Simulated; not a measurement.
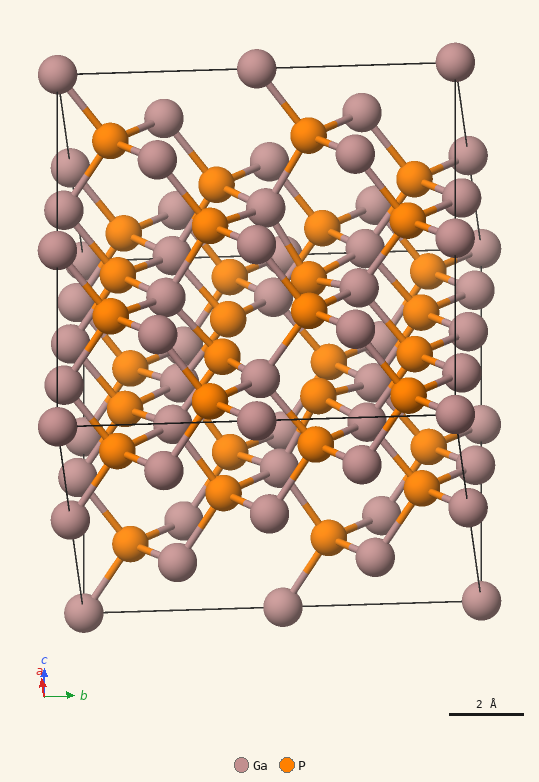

Figure 1. The structure (ball-and-stick view of the cell of the calculation, seen at an oblique angle). An atom can appear more than once, as a periodic image.

Ga31P32 (charge −3): single-point calculation (part 1 of 2)

System: Ga31P32 (defect cell, 63 atoms in the cell, total charge −3).
Method: DFT, HSE06, PAW, plane waves (unnamed code).

**Input**
```yaml
crystal:
  lattice:
    - [10.876976, 0.000000, 0.000000]
    - [0.000000, 10.876976, 0.000000]
    - [0.000000, 0.000000, 10.876976]
  atoms:
    - { symbol: Ga, position: [0.000168, 0.000559, 0.000084] }
    - { symbol: Ga, position: [0.999574, 0.999956, 0.500955] }
    - { symbol: Ga, position: [0.999950, 0.501099, 0.999436] }
    - { symbol: Ga, position: [0.000263, 0.500509, 0.499911] }
    - { symbol: Ga, position: [0.500846, 0.999732, 0.999701] }
    - { symbol: Ga, position: [0.500020, 0.000329, 0.500111] }
    - { symbol: Ga, position: [0.500225, 0.500271, 0.999879] }
    - { symbol: Ga, position: [0.251949, 0.252485, 0.001899] }
    - { symbol: Ga, position: [0.257481, 0.258039, 0.508850] }
    - { symbol: Ga, position: [0.250726, 0.749757, 0.999781] }
    - { symbol: Ga, position: [0.255089, 0.745885, 0.493518] }
    - { symbol: Ga, position: [0.749211, 0.251224, 0.999818] }
    - { symbol: Ga, position: [0.745030, 0.255974, 0.493715] }
    - { symbol: Ga, position: [0.748582, 0.749086, 0.999445] }
    - { symbol: Ga, position: [0.741160, 0.741641, 0.505930] }
    - { symbol: Ga, position: [0.252186, 0.002096, 0.251875] }
    - { symbol: Ga, position: [0.251212, 0.000318, 0.749312] }
    - { symbol: Ga, position: [0.258043, 0.509372, 0.257442] }
    - { symbol: Ga, position: [0.255634, 0.494098, 0.744658] }
    - { symbol: Ga, position: [0.749449, 0.000329, 0.251009] }
    - { symbol: Ga, position: [0.748623, 0.999708, 0.748234] }
    - { symbol: Ga, position: [0.745394, 0.493605, 0.254703] }
    - { symbol: Ga, position: [0.741642, 0.506742, 0.740999] }
    - { symbol: Ga, position: [0.001695, 0.252333, 0.252294] }
    - { symbol: Ga, position: [0.999946, 0.251250, 0.749561] }
    - { symbol: Ga, position: [0.999810, 0.749560, 0.251057] }
    - { symbol: Ga, position: [0.999123, 0.748888, 0.748770] }
    - { symbol: Ga, position: [0.509035, 0.257874, 0.257852] }
    - { symbol: Ga, position: [0.493532, 0.255562, 0.745466] }
    - { symbol: Ga, position: [0.493590, 0.745201, 0.255418] }
    - { symbol: Ga, position: [0.506500, 0.741475, 0.741598] }
    - { symbol: P, position: [0.125502, 0.125961, 0.125638] }
    - { symbol: P, position: [0.125681, 0.125929, 0.624328] }
    - { symbol: P, position: [0.125678, 0.624669, 0.125663] }
    - { symbol: P, position: [0.126879, 0.625138, 0.624538] }
    - { symbol: P, position: [0.624277, 0.125882, 0.125671] }
    - { symbol: P, position: [0.624479, 0.127326, 0.624549] }
    - { symbol: P, position: [0.624594, 0.624876, 0.126783] }
    - { symbol: P, position: [0.606181, 0.606558, 0.606179] }
    - { symbol: P, position: [0.376625, 0.376660, 0.128641] }
    - { symbol: P, position: [0.389208, 0.389007, 0.615427] }
    - { symbol: P, position: [0.375430, 0.875376, 0.125332] }
    - { symbol: P, position: [0.375189, 0.873397, 0.624798] }
    - { symbol: P, position: [0.875663, 0.375489, 0.125047] }
    - { symbol: P, position: [0.873493, 0.375402, 0.624609] }
    - { symbol: P, position: [0.874459, 0.874697, 0.124657] }
    - { symbol: P, position: [0.872470, 0.872752, 0.622760] }
    - { symbol: P, position: [0.376270, 0.128950, 0.376398] }
    - { symbol: P, position: [0.375403, 0.125627, 0.875643] }
    - { symbol: P, position: [0.388896, 0.616045, 0.389424] }
    - { symbol: P, position: [0.374994, 0.624936, 0.873233] }
    - { symbol: P, position: [0.875165, 0.125769, 0.375608] }
    - { symbol: P, position: [0.874184, 0.124850, 0.874263] }
    - { symbol: P, position: [0.873026, 0.624801, 0.374874] }
    - { symbol: P, position: [0.872527, 0.623219, 0.872760] }
    - { symbol: P, position: [0.128788, 0.376805, 0.376141] }
    - { symbol: P, position: [0.125642, 0.375886, 0.875075] }
    - { symbol: P, position: [0.125239, 0.875910, 0.375248] }
    - { symbol: P, position: [0.124573, 0.874787, 0.874157] }
    - { symbol: P, position: [0.615732, 0.389662, 0.388780] }
    - { symbol: P, position: [0.624838, 0.375469, 0.872968] }
    - { symbol: P, position: [0.624590, 0.873600, 0.374843] }
    - { symbol: P, position: [0.623033, 0.873022, 0.872476] }
  symmetry: { detect: false }
kpoints:
  mp_grid: { grid: [1, 1, 1], shift: [0.25, 0.25, 0.25] }
hamiltonian:
  xc: hse06
total_charge: -3
scf:
  occupations: { method: fermi_dirac, width: 0.01 }
output:
  forces: true
  eigenvalues: true
  populations: true
  charged_corrections: { epsilon: 11.1 }
  eigenstates: { kpoints: [[0.25, 0.25, 0.25]], e_range: [-6.0, 6.0], localisation: true }
```

Machine: 1 × NVIDIA H100 80GB HBM3, 4 threads of AMD EPYC, 65 GiB of memory available, shared host.

Launched with:
```bash
dft run in.yaml --threads 4 --pin off --max-ram 61750MiB --runs-dir r --events-out ev --progress --plain --backend cuda --devices 0, --max-vram 37GiB
```

**Log**
```
Pseudopotentials: kind: paw
Functional definition: HSE06
  parameter a = 0.25
  parameter omega = 0.11/bohr
  exchange = pbe_x - a*pbe_x_sr(omega) + a*exact_x_sr(omega)
  correlation = pbe_c
Crystal: 63 atoms, lattice volume = 1286.840 Å³
Basis set: ecut = 420 eV, 25269 PW (Γ), exchange–correlation on 150×150×150 points (8 copies of the dense FFT grid, shifted against one another)
Bands: 346, of which v1, the nominal top of the filled ones, is band 283 counted from 1 (282 counted from 0)
Symmetry: 1 space group operations
k-points: 1
Non-local potential: Ga, projectors of the file, l = 0: 2, l = 1: 2, l = 2: 3, l = 3: 1
Non-local potential: P, projectors of the file, l = 0: 2, l = 1: 2, l = 2: 2
PAW form: soft (Blöchl's): semilocal exchange-correlation on the pseudo side does not see the compensation charge
PAW frozen core: Ga, regenerated for the run's functional, and the local potential with it (the file was generated under x = pbe(κ = 0.804, μ = 0.2195149727645171), c = pbe(β = 0.06672455060314922))
PAW frozen core: P, regenerated for the run's functional, and the local potential with it (the file was generated under x = pbe(κ = 0.804, μ = 0.2195149727645171), c = pbe(β = 0.06672455060314922))
PAW one-centre angular grid: Ga, 590 points (default); XC on 64 Gauss nodes
PAW one-centre angular grid: P, 110 points (default); XC on 64 Gauss nodes
Initial density: superposition of atomic densities (neutral atoms scaled as one to the charged cell's electrons: chi_scale 0, normalization atom), corrected by the library's trained network
Initial wavefunctions: pseudopotential atomic-orbital guess
Functional: x = pbe(κ = 0.804, μ = 0.2195149727645171), c = pbe(β = 0.06672455060314922), warm-up for x = pbe(κ = 0.804, μ = 0.2195149727645171) + 0.25 (exact − pbe) at short range (hse, ω = 0.20786987370883472 Å⁻¹), c = pbe(β = 0.06672455060314922); HSE06 as pw.x's `hse` composes it (authors' and Libxc's form: `xc: wpbeh`)
SCF iter   1: F=—  HF=-141458.599488 eV  |F-HF|=—  |Δ(HF+E_count)|=         —  Δρ=1.94e-2  dr2=4.07e0  ethr=1.77e-3  ⟨swp⟩=20.0  Hψ=1775  notcnv=2
preconditioner: auto → none  [insulator: Δε(μ)=1.819 eV  Ē_g=13.265 eV  σ=0.010 eV  W_gap=1.00  n_scr=256 (ndim 8)  ℏωp=24.6 eV  f_vac=0.011  D(μ)=0.00/eV (n_scr^D=0)]
SCF iter   2: F=—  HF=-141457.800874 eV  |F-HF|=—  |Δ(HF+E_count)|=   7.99e-1  Δρ=5.77e-3  dr2=3.44e0  ethr=7.18e-4  ⟨swp⟩=11.0  Hψ=1170  notcnv=0  defer=1
SCF iter   3: F=—  HF=-141457.343083 eV  |F-HF|=—  |Δ(HF+E_count)|=   4.58e-1  Δρ=3.60e-3  dr2=1.38e0  ethr=6.08e-4  ⟨swp⟩=6.0  Hψ=921  notcnv=0
SCF iter   4: F=—  HF=-141457.121035 eV  |F-HF|=—  |Δ(HF+E_count)|=   2.22e-1  Δρ=2.33e-3  dr2=2.41e-1  ethr=2.44e-4  ⟨swp⟩=4.0  Hψ=734  notcnv=0
iter 5 solved again at ethr=7.25e-7 eV; its pass at ethr=4.25e-5 eV (dr2=4.10e-3 eV) is discarded
SCF iter   5: F=—  HF=-141457.095300 eV  |F-HF|=—  |Δ(HF+E_count)|=   2.57e-2  Δρ=4.86e-4  dr2=5.67e-3  ethr=7.25e-7  ⟨swp⟩=7.0  Hψ=2219  notcnv=0  defer=6
eigensolver tolerance schedule calibrated: the retry pair's looser diagonalisation under-reported the residual by θ = 0.28 (0.16/decade); ethr = c·dr2/N_el runs at the constant in force after the calibration composes with the one it found (an armed cap, an earlier calibration), c = 4.1e-2
SCF iter   6: F=—  HF=-141457.097518 eV  |F-HF|=—  |Δ(HF+E_count)|=   2.22e-3  Δρ=1.53e-4  dr2=5.62e-4  ethr=4.11e-7  ⟨swp⟩=7.0  Hψ=1104  notcnv=0  defer=4
SCF iter   7: F=—  HF=-141457.098748 eV  |F-HF|=—  |Δ(HF+E_count)|=   1.23e-3  Δρ=1.07e-4  dr2=9.69e-4  ethr=4.08e-8  ⟨swp⟩=6.0  Hψ=1080  notcnv=0
SCF iter   8: F=-141457.098669 eV  HF=-141457.098775 eV  |F-HF|=1.07e-4  |Δ(HF+E_count)|=   2.70e-5  Δρ=4.88e-5  dr2=1.24e-4  ethr=4.08e-8  ⟨swp⟩=6.0  Hψ=818  notcnv=0
SCF 1 stopped early in 8 iterations: F = -141457.098669 eV  dr2 = 1.24e-4
  greatest PAW one-centre occupation: 0.994 electrons in one spin orbital (limit 2), on the Ga atom at site 17 (counted from 0), in its partial waves of l = 2
Initial density: handed on by an earlier stage of this run
Initial wavefunctions: those handed on with the density
Functional: x = pbe(κ = 0.804, μ = 0.2195149727645171) + 0.25 (exact − pbe) at short range (hse, ω = 0.20786987370883472 Å⁻¹), c = pbe(β = 0.06672455060314922); HSE06 as pw.x's `hse` composes it (authors' and Libxc's form: `xc: wpbeh`)
Exchange kernel: α = 0.2500, screened, ω = 0.2079 Å⁻¹, Wigner–Seitz truncation, v(0) = 943.5736 eV·Å³, q-mesh 1×1×1, nearest image of the exchange supercell L = 10.88 Å, pair-density grid 48×48×48, without the augmentation charges, whose exchange is taken in its separable form (sized by the pseudopotential files, 75×75×75 at the most)
Frozen-core exchange: fock
SCF iter   1: F=—  HF=-141490.531617 eV  |F-HF|=—  |Δ(HF+E_count)|=         —  Δρ=1.28e-2  dr2=8.91e-1  ethr=2.19e-7  ⟨swp⟩=12.0  Hψ=2184  notcnv=0
preconditioner: auto → none  [insulator: Δε(μ)=2.382 eV  Ē_g=16.464 eV  σ=0.010 eV  W_gap=1.00  n_scr=256 (ndim 8)  ℏωp=24.6 eV  f_vac=0.004  D(μ)=0.00/eV (n_scr^D=0)]
SCF iter   2: F=—  HF=-141490.108461 eV  |F-HF|=—  |Δ(HF+E_count)|=   4.23e-1  Δρ=2.88e-3  dr2=5.02e-1  ethr=2.19e-7  ⟨swp⟩=6.0  Hψ=1721  notcnv=0
SCF iter   3: F=—  HF=-141490.069309 eV  |F-HF|=—  |Δ(HF+E_count)|=   3.92e-2  Δρ=1.88e-3  dr2=4.32e-2  ethr=2.19e-7  ⟨swp⟩=6.0  Hψ=1498  notcnv=0
SCF iter   4: F=—  HF=-141490.330000 eV  |F-HF|=—  |Δ(HF+E_count)|=   2.61e-1  Δρ=1.65e-3  dr2=2.22e-2  ethr=2.19e-7  ⟨swp⟩=6.0  Hψ=1558  notcnv=0
SCF iter   5: F=—  HF=-141490.326866 eV  |F-HF|=—  |Δ(HF+E_count)|=   3.13e-3  Δρ=2.64e-4  dr2=1.16e-2  ethr=2.19e-7  ⟨swp⟩=5.0  Hψ=1387  notcnv=0
SCF iter   6: F=—  HF=-141490.324847 eV  |F-HF|=—  |Δ(HF+E_count)|=   2.02e-3  Δρ=1.08e-4  dr2=1.39e-3  ethr=2.19e-7  ⟨swp⟩=8.0  Hψ=1046  notcnv=0
SCF iter   7: F=—  HF=-141490.329602 eV  |F-HF|=—  |Δ(HF+E_count)|=   4.76e-3  Δρ=1.83e-4  dr2=5.23e-4  ethr=5.16e-8  ⟨swp⟩=5.0  Hψ=1350  notcnv=0
SCF iter   8: F=-141490.329469 eV  HF=-141490.329494 eV  |F-HF|=2.47e-5  |Δ(HF+E_count)|=   1.08e-4  Δρ=2.37e-5  dr2=6.76e-5  ethr=3.51e-8  ⟨swp⟩=4.0  Hψ=759  notcnv=0
SCF 2 stopped early in 8 iterations: F = -141490.329469 eV  dr2 = 6.76e-5
  Residual-converged pass: ⟨swp⟩=4.0  Hψ=1147  notcnv=0  max |occ|·‖R‖ = 6.2e-6 eV (tolerance 6.7e-6 eV)  dr2=6.86e-5  dr2_onsite=1.55e-6  max |Δocc| = 0.0e0
  greatest PAW one-centre occupation: 0.995 electrons in one spin orbital (limit 2), on the Ga atom at site 27 (counted from 0), in its partial waves of l = 2
hybrid outer 1: dexx = +2.786e-1 eV, tail = 7.09e-4 eV
SCF iter   1: F=—  HF=-141490.323683 eV  |F-HF|=—  |Δ(HF+E_count)|=         —  Δρ=4.53e-5  dr2=7.73e-5  ethr=6.26e-7  ⟨swp⟩=9.0  Hψ=930  notcnv=0
preconditioner: auto → none  [insulator: Δε(μ)=2.361 eV  Ē_g=16.279 eV  σ=0.010 eV  W_gap=1.00  n_scr=256 (ndim 8)  ℏωp=24.6 eV  f_vac=0.004  D(μ)=0.00/eV (n_scr^D=0)]
SCF iter   2: F=—  HF=-141490.323679 eV  |F-HF|=—  |Δ(HF+E_count)|=   4.30e-6  Δρ=2.17e-5  dr2=9.07e-6  ethr=4.90e-9  ⟨swp⟩=4.0  Hψ=1051  notcnv=0
SCF iter   3: F=—  HF=-141490.323699 eV  |F-HF|=—  |Δ(HF+E_count)|=   2.03e-5  Δρ=1.55e-5  dr2=6.46e-6  ethr=4.28e-10  ⟨swp⟩=6.0  Hψ=1202  notcnv=0
SCF iter   4: F=—  HF=-141490.323697 eV  |F-HF|=—  |Δ(HF+E_count)|=   1.42e-6  Δρ=4.23e-6  dr2=1.16e-6  ethr=4.28e-10  ⟨swp⟩=4.0  Hψ=773  notcnv=0
SCF iter   5: F=—  HF=-141490.323697 eV  |F-HF|=—  |Δ(HF+E_count)|=   1.43e-7  Δρ=1.81e-6  dr2=1.91e-7  ethr=6.51e-11  ⟨swp⟩=4.0  Hψ=912  notcnv=0
SCF iter   6: F=—  HF=-141490.323698 eV  |F-HF|=—  |Δ(HF+E_count)|=   5.40e-7  Δρ=1.93e-6  dr2=1.15e-7  ethr=8.34e-12  ⟨swp⟩=7.0  Hψ=1171  notcnv=0  defer=7
SCF iter   7: F=-141490.323698 eV  HF=-141490.323698 eV  |F-HF|=8.41e-9  |Δ(HF+E_count)|=   2.59e-8  Δρ=5.36e-7  dr2=1.33e-8  ethr=7.92e-12  ⟨swp⟩=4.0  Hψ=737  notcnv=0
SCF 3 converged in 7 iterations: F = -141490.323698 eV  dr2 = 1.33e-8
  Residual-converged pass: ⟨swp⟩=3.0  Hψ=778  notcnv=0  max |occ|·‖R‖ = 2.3e-6 eV (tolerance 2.5e-6 eV)  dr2=1.35e-8  dr2_onsite=7.07e-10  max |Δocc| = 0.0e0
  greatest PAW one-centre occupation: 0.995 electrons in one spin orbital (limit 2), on the Ga atom at site 17 (counted from 0), in its partial waves of l = 2
hybrid outer 2: dexx = +2.215e-5 eV, tail = 2.90e-7 eV, Δε = 2.96e-3 eV (about 7.23e-5 eV left of the loop's levels), ΔF = 9.13e-3 eV/Å (tail 1.00e-3)
SCF iter   1: F=—  HF=-141490.323695 eV  |F-HF|=—  |Δ(HF+E_count)|=         —  Δρ=1.39e-6  dr2=2.79e-8  ethr=2.56e-10  ⟨swp⟩=20.0  Hψ=1180  notcnv=3
preconditioner: auto → none  [insulator: Δε(μ)=2.363 eV  Ē_g=16.278 eV  σ=0.010 eV  W_gap=1.00  n_scr=256 (ndim 8)  ℏωp=24.6 eV  f_vac=0.004  D(μ)=0.00/eV (n_scr^D=0)]
SCF iter   2: F=-141490.323695 eV  HF=-141490.323695 eV  |F-HF|=9.55e-9  |Δ(HF+E_count)|=  6.69e-10  Δρ=4.02e-7  dr2=1.30e-8  ethr=3.06e-12 (applied; sched 1.85e-12)  ⟨swp⟩=4.0  Hψ=1112  notcnv=0
SCF 4 converged in 2 iterations: F = -141490.323695 eV  dr2 = 1.30e-8
  Residual-converged pass: ⟨swp⟩=2.0  Hψ=349  notcnv=0  max |occ|·‖R‖ = 4.4e-6 eV (tolerance 4.5e-6 eV)  dr2=1.30e-8  dr2_onsite=8.96e-10  max |Δocc| = 0.0e0
```

Time and hardware: the HSE06 single point behind this (63 atoms in its input) needed 52 s (wall time) on one NVIDIA H100 GPU, with 4 threads of AMD EPYC 7R13. The machine was shared, so the time is rough. The unnamed code was a development build.
